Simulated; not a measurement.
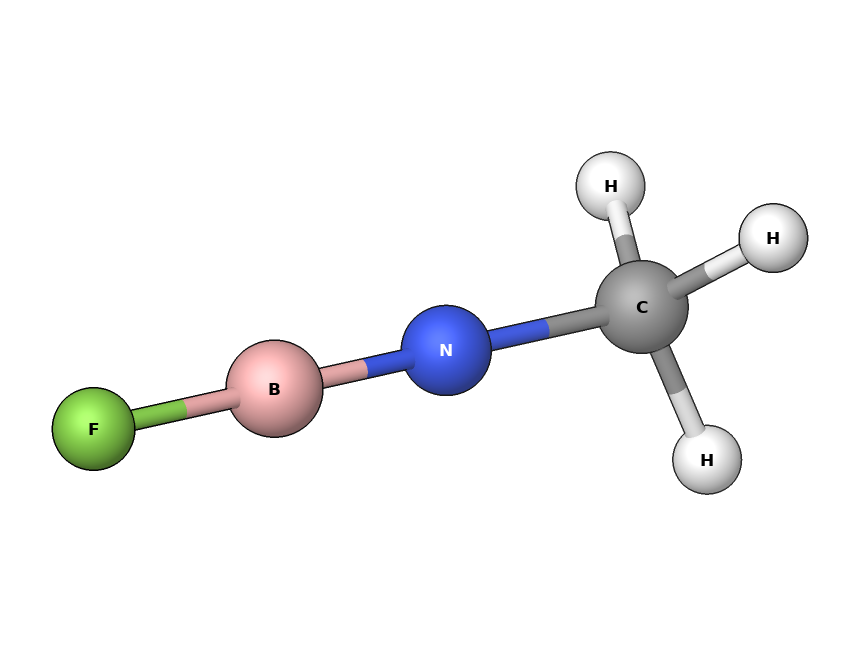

A ball-and-stick model of a molecule.

The computed structure is the end point of a PBE0-D4/def2-TZVP optimisation.

What does the picture show?

It has 7 atoms: 1 carbon, 3 hydrogen, 1 boron, 1 fluorine and 1 nitrogen (CH3BFN). Coordination: 1 B linear; 1 N linear; 1 C tetrahedral.

The PBE0-D4/def2-TZVP relaxation behind this (7 atoms in its input) took 8 s of wall time on 4 threads of Arm Neoverse V1. The host was shared with other jobs. The program was a development build.
